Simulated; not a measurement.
**C₂H₇GaO₂ (SMILES C[O][GaH][O]C): density, localisation and related maps**

The calculation's input:

```
crystal:
  periodic: [false, false, false]
  atoms:
    - {symbol: C, position_ang: [-1.954156, 0.894803, 1.076992]}
    - {symbol: O, position_ang: [-0.902718, 0.262327, 1.769465]}
    - {symbol: Ga, position_ang: [0.528218, -0.391176, 0.958810]}
    - {symbol: O, position_ang: [0.495929, -0.163637, -0.807146]}
    - {symbol: C, position_ang: [1.517031, -0.595321, -1.667206]}
    - {symbol: H, position_ang: [-2.075922, 1.917733, 1.449362]}
    - {symbol: H, position_ang: [-1.788563, 0.940664, -0.004809]}
    - {symbol: H, position_ang: [-2.890228, 0.355607, 1.258424]}
    - {symbol: H, position_ang: [1.677090, -1.084765, 1.726644]}
    - {symbol: H, position_ang: [2.344781, -1.095963, -1.145846]}
    - {symbol: H, position_ang: [1.113577, -1.299310, -2.403484]}
    - {symbol: H, position_ang: [1.934950, 0.259037, -2.211217]}
basis:
  gaussian: {orbitals: def2-TZVPP}
hamiltonian: {xc: pbe0, dispersion: d4}
output: {orbitals: {seedname: orbitals}}
```

Command:

```sh
dft run in.yaml --threads 4 --pin off --events-out ev --progress --plain --max-ram 10444MiB
```

Geometry: PBE0-D4/def2-TZVP.

All numbers below come from RKS PBE0-D4/def2-TZVPP.

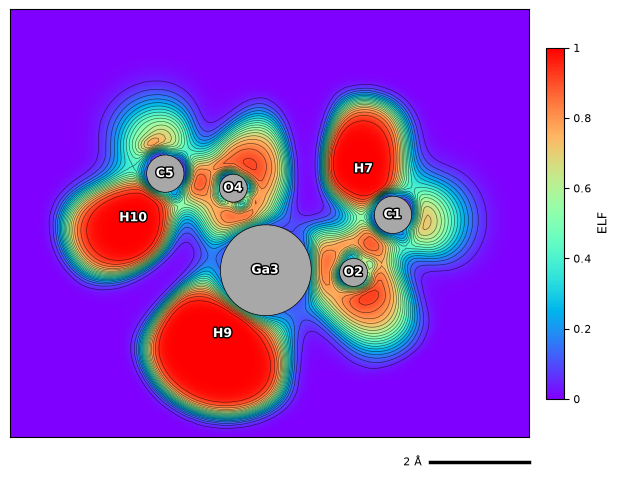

Figure 1. Electron localisation function on the plane of atoms O2, Ga3 and O4. Grey discs cover the atomic cores.

Q: Read the bonding off the picture.

A:
- Atoms in the plane: C, O, Ga and H.
- C–O (1.40 Å): the ELF peaks at about 0.90 between the atoms; a shared but strongly polarised pair.
- Ga–O (1.77 Å): the ELF peaks at about 0.85 in the valence shell of O, 0.6 Å from its nucleus, and is about 0.25 at the midpoint.
- C–H (1.10 Å): the ELF climbs to about 1 towards the hydrogen, as it does in any bond to H (an ordinary covalent bond to hydrogen).
- Ga–H (1.55 Å): the ELF climbs to about 1 towards the hydrogen.
- The ELF also peaks beside O2 and O4, away from the bonds: lone-pair regions.

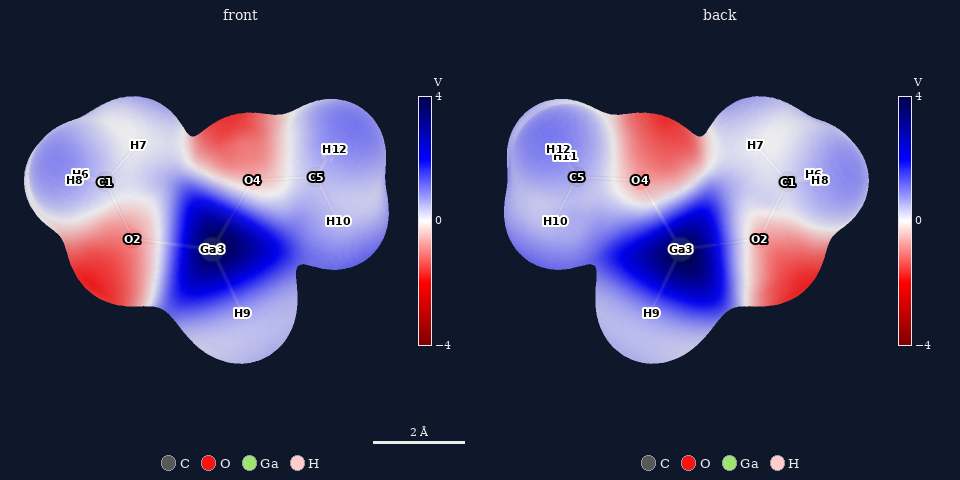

Figure 2. The electrostatic potential painted on the density surface at 0.004 e/bohr³, seen from the front and from behind; the colour scale runs from red (negative) to blue (positive).

Q: Describe the electrostatic potential map.

A: The most negative region (about −1.7 V) lies over O2, the most positive (about +3.8 V) over Ga3. O2 is a likely acceptor of a hydrogen bond.

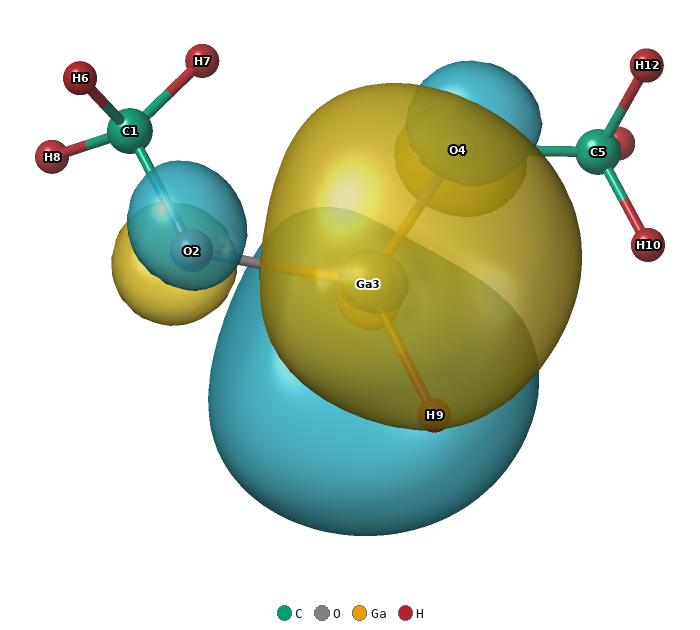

Figure 3. One frontier orbital at ±0.08 Å⁻³ᐟ² (yellow and cyan are the two phases), seen at a tilt.

Q: Which orbital is it: HOMO or LUMO?

A: The LUMO, at −0.56 eV. It lies mainly on Ga3 (about 75 %), H9 (about 10 %), O2 (about 5 %) and O4 (about 5 %).

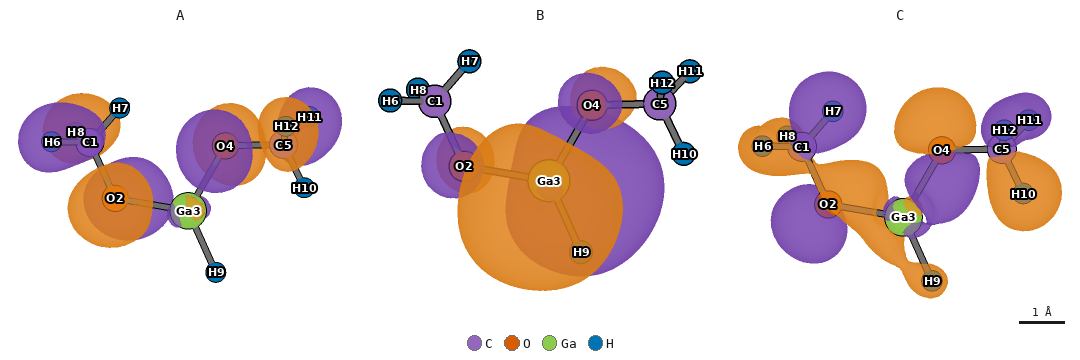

Figure 4. Three frontier orbitals at ±0.08 Å⁻³ᐟ² (orange and purple are the two phases), in no order.

Q: Which picture is the HOMO−1, the HOMO and the LUMO?

A: C is the HOMO−1 (−8.02 eV). It lies mainly on O4 (about 30 %), O2 (about 30 %), Ga3 (about 10 %), C1 (about 10 %) and C5 (about 5 %). A is the HOMO (−7.63 eV). It lies mainly on O2 (about 40 %), O4 (about 25 %) and C1 (about 10 %). B is the LUMO (−0.56 eV). It lies mainly on Ga3 (about 75 %), H9 (about 10 %), O2 (about 5 %) and O4 (about 5 %).

Q: What is the HOMO–LUMO gap?

A: 7.07 eV between the orbital energies.

Timing: the PBE0-D4/def2-TZVPP single point behind this (12 atoms in its input) needed 3.8 s (wall time) on 4 threads of Arm Neoverse V2. The host was shared with other jobs. The program was a development build.
